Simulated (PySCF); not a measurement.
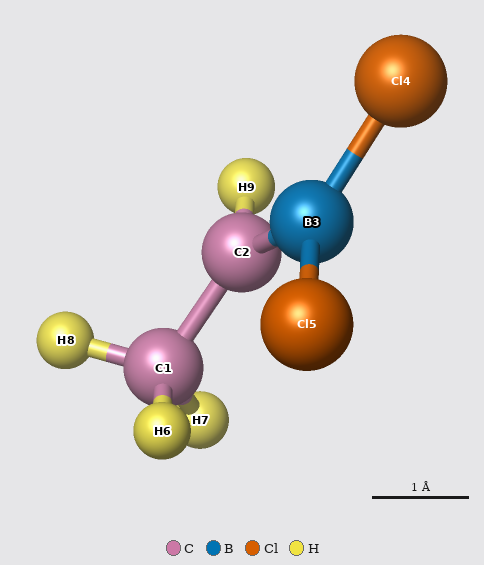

**Figure 1.** The structure as given in the input (ball-and-stick view, seen at a tilt; atoms are numbered from 1 in the order of the input). Bond lengths as drawn: B–C 1.50 Å, B–Cl 1.74 Å, C–C 1.48 Å and C–H 1.08 to 1.09 Å.

## EPR calculation, with input and output: C₂H₄BCl₂

System: C₂H₄BCl₂, multiplicity 2, SMILES C[CH]B(Cl)Cl.
Method: UKS B3LYP, pcH-1 on B C Cl H, non-relativistic, mean-field spin-orbit, GIAO (PySCF 2.14.0).

It belongs to a series of runs on one base structure; here: X = H replaced by BCl2.

### Log
```
UKS, coarse grid
  cycle   1  E = -1023.90826167  |g| = 2.64e-01
  cycle   2  E = -1023.90910180  |g| = 2.39e-01
  cycle   3  E = -1023.93587117  |g| = 5.43e-02
  cycle   4  E = -1023.93707883  |g| = 1.63e-02
  cycle   5  E = -1023.93722542  |g| = 4.57e-03
  cycle   6  E = -1023.93723830  |g| = 2.57e-03
  cycle   7  E = -1023.93723997  |g| = 5.11e-04
UKS, final grid
  cycle   1  E = -1023.93721368  |g| = 4.85e-04
  cycle   2  E = -1023.93721361  |g| = 6.40e-04
  cycle   3  E = -1023.93721382  |g| = 5.91e-05
  cycle   4  E = -1023.93721382  |g| = 3.87e-05
  cycle   5  E = -1023.93721382  |g| = 1.08e-05
E = -1023.93721382 Eh   <S^2> = 0.7526 (exact 0.7500)
g shifts (ppm)      1          2          3
  rmc          -146       -146       -146
  gc             -4         26         32
  oz_so        -124       4944       5935
  total        -274       4824       5822
hyperfine (MHz)  atom isotope    a_iso     a_fc   dipolar eigenvalues
    0   13C     -26.05     -26.04     -3.25      0.35      2.91
    1   13C      52.45      52.75    -62.87    -62.25    125.12
    2   11B     -20.86     -21.06    -11.68     -3.88     15.56
    3  35Cl       3.02       2.65    -11.38    -10.73     22.11
    4  35Cl       2.51       2.17     -9.93     -9.25     19.18
    5    1H       1.11       1.11     -3.64     -3.51      7.15
    6    1H     107.97     107.97     -5.15     -2.99      8.14
    7    1H     109.28     109.28     -5.16     -2.98      8.14
    8    1H     -48.06     -48.02    -29.34     -1.97     31.31
```

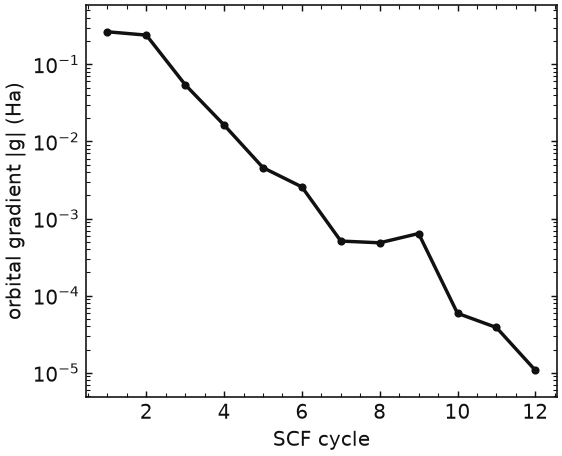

**Figure 2.** Convergence of the self-consistent field: orbital gradient |g| against the SCF cycle. All cycles printed in the log are drawn one after another.

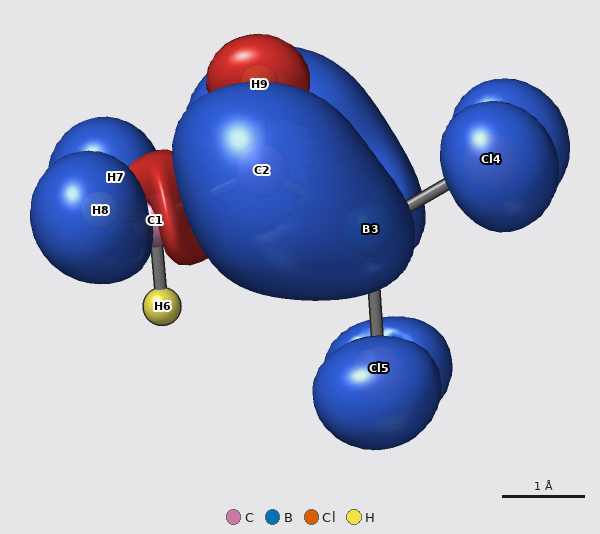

**Figure 3.** Isosurfaces of the spin density (α minus β) at +0.005 (blue) and −0.005 e/Å³ (red), seen at an oblique angle. The unpaired spin (1 electron) lies mostly on C2 (about 0.6) and B3 (about 0.2), in electrons by Hirshfeld's partition.

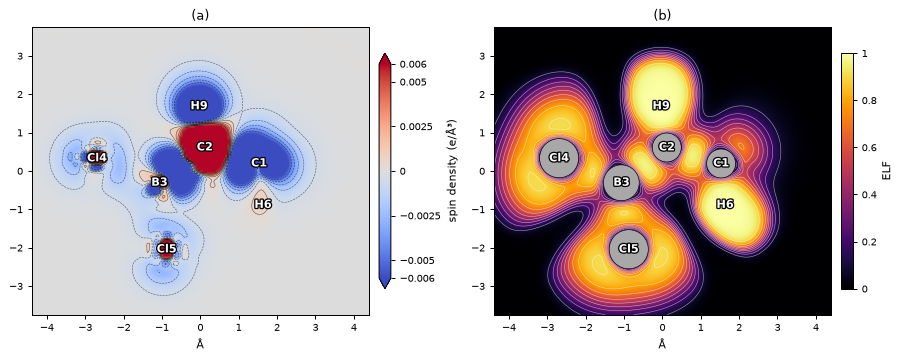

**Figure 4.** (a) spin density; (b) electron localisation function on the plane of atoms Cl4, B3 and Cl5. Grey discs, where drawn, cover atomic cores. Atoms in the plane: C, B, Cl and H. C–C (1.48 Å): the ELF peaks at about 0.95 between the atoms, which marks localised, shared-pair bonding. C–B (1.50 Å): the ELF peaks at about 0.95 between the atoms, which marks a shared electron pair. C–H (1.08 Å): the ELF climbs to about 1 towards the hydrogen, as it does in any bond to H (a covalent bond by its length). The unpaired spin (1 electron) lies mostly on C2 (about 0.6) and B3 (about 0.2), in electrons by Hirshfeld's partition.

This output came from the following input.

### Input
```
{"job": {"kind": "epr", "basis": "pcH-1"}, "charge": 0, "multiplicity": 2}
C     -1.218767     0.053716    -0.190895
C      0.216930     0.323843    -0.397479
B      1.340694    -0.230901     0.426075
Cl     2.995941     0.177551     0.059887
Cl     1.041062    -1.297488     1.771915
H     -1.384563    -0.617339     0.646975
H     -1.654606    -0.379035    -1.094895
H     -1.756511     0.989931    -0.020043
H      0.433382     0.985717    -1.226719
```

The first line tells a small driver script what to run in PySCF; the rest is the geometry in Å.

Launched with:
```bash
OMP_NUM_THREADS=1 python <driver script> task.json out
```

### Summary

```tsv
quantity	value
outcome	converged
total energy	−1023.937214 hartree
⟨S²⟩	0.753
isotropic g	2.0058
hardware	1 CPU thread, shared host
wall time	32 s
peak memory	0.69 GiB
```

Hardware used: one thread of Arm Neoverse V1. The machine was shared with other jobs.
